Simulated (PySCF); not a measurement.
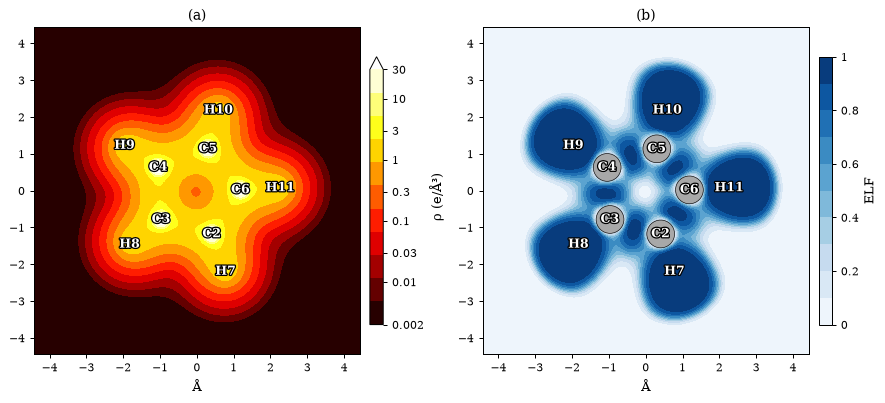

C7H5N2O2Ru (SMILES N#[N]->[Ru+2]1234(<-[C-]#[O+])(<-[C-]#[O+])<-[cH]5[cH]->1[cH]->2[cH-]->3[cH]->45) (charge +1). (a) electron density; (b) electron localisation function on the plane of atoms C3, C2 and H7. Grey discs cover the atomic cores in the ELF map.

Geometry: PBE0-D3(BJ)/def2-SVP; core potentials replace the inner electrons of Ru.

These are results of CAM-B3LYP/def2-SVPD, SCF density, gas phase, scalar-relativistic core potentials on the heavy atoms (PySCF 2.14.0), not measurements.

```yaml
atoms:
  - { symbol: Ru, position_ang: [-0.0207, 0.0398, -0.6090] }
  - { symbol: C, position_ang: [0.7489, -1.0783, 1.1577] }
  - { symbol: C, position_ang: [-0.6802, -1.0799, 1.2264] }
  - { symbol: C, position_ang: [-1.1411, 0.2570, 1.3123] }
  - { symbol: C, position_ang: [0.0165, 1.1150, 1.2996] }
  - { symbol: C, position_ang: [1.1728, 0.2871, 1.2270] }
  - { symbol: H, position_ang: [1.3948, -1.9549, 1.1256] }
  - { symbol: H, position_ang: [-1.3158, -1.9659, 1.1903] }
  - { symbol: H, position_ang: [-2.1793, 0.5761, 1.4008] }
  - { symbol: H, position_ang: [0.0137, 2.2014, 1.3887] }
  - { symbol: H, position_ang: [2.2053, 0.6385, 1.2250] }
  - { symbol: C, position_ang: [1.5396, 0.2549, -1.6861] }
  - { symbol: O, position_ang: [2.5004, 0.4042, -2.2683] }
  - { symbol: C, position_ang: [-0.9084, 1.4579, -1.5350] }
  - { symbol: O, position_ang: [-1.4319, 2.3350, -2.0246] }
  - { symbol: N, position_ang: [-0.7646, -1.3529, -1.8569] }
  - { symbol: N, position_ang: [-1.1787, -2.1357, -2.5132] }
```

What does the map show?

Answer. The plane passes through C and H nuclei. C–C (1.42 Å): ρ is about 2 e/Å³ halfway; the ELF peaks at about 0.95 between the atoms; localised, covalent bonding. C–H (1.09 Å): the density is about 2 e/Å³ at the midpoint; the ELF climbs to about 1 towards the hydrogen, as it does in any bond to H; an ordinary covalent bond to hydrogen.

The TDDFT CAM-B3LYP/def2-SVPD run behind this (17 atoms in its input) took 5.8 min of wall time on one thread of AMD EPYC, with a peak memory of 1.9 GiB. The host was shared with other jobs, which can slow a run.
